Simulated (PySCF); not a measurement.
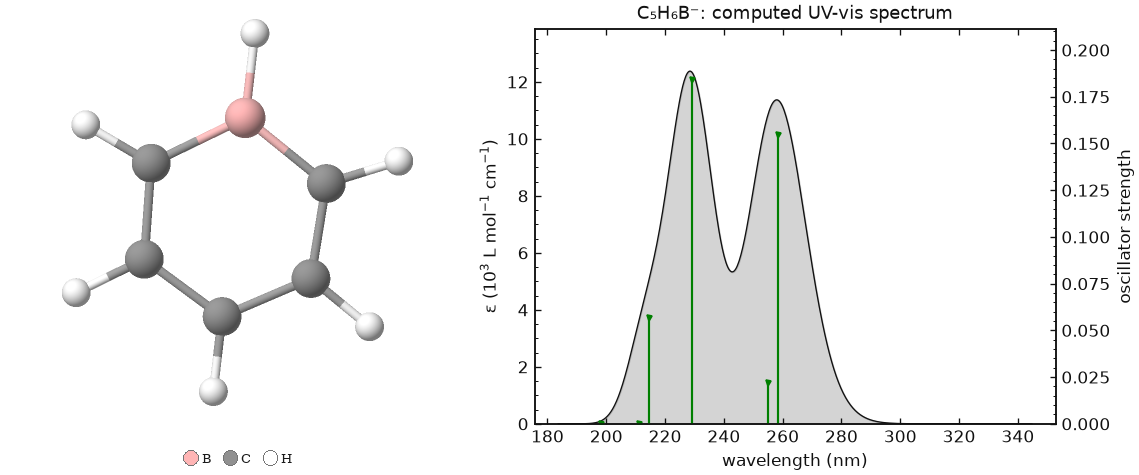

Computed absorption of C₅H₆B⁻, SMILES [bH-]1ccccc1. Vertical TDDFT excitations, CAM-B3LYP/def2-SVPD (IEF-PCM methanol), PySCF 2.14.0, at a PBE0-D3(BJ)/def2-SVP geometry (no frequency check). Only the first 6 singlet excitations are included; each is broadened by a Gaussian of 1/e half-width 0.25 eV. Sticks give oscillator strengths (right axis).

### Where is the lowest singlet, and is it bright?

S1 lies at 4.80 eV (258 nm) with f = 0.154, mainly HOMO → LUMO+1 (89 %); it is bright.

### Does any vertical transition fall in the visible?

No singlet lies below 3.1 eV (beyond 400 nm), so at this level no vertical transition falls in the visible.

### Where is the maximum of the broadened curve, and how high is it?

At about 5.4 eV (228 nm), with ε near 12000 L mol⁻¹ cm⁻¹.

Note: core orbitals are frozen in the response.

Run time: the TDDFT CAM-B3LYP/def2-SVPD run behind this (12 atoms in its input) took 17 s of wall time on one thread of Intel Xeon Platinum 8488C, with a peak memory of 0.8 GiB. The host was shared, so the time is rough.
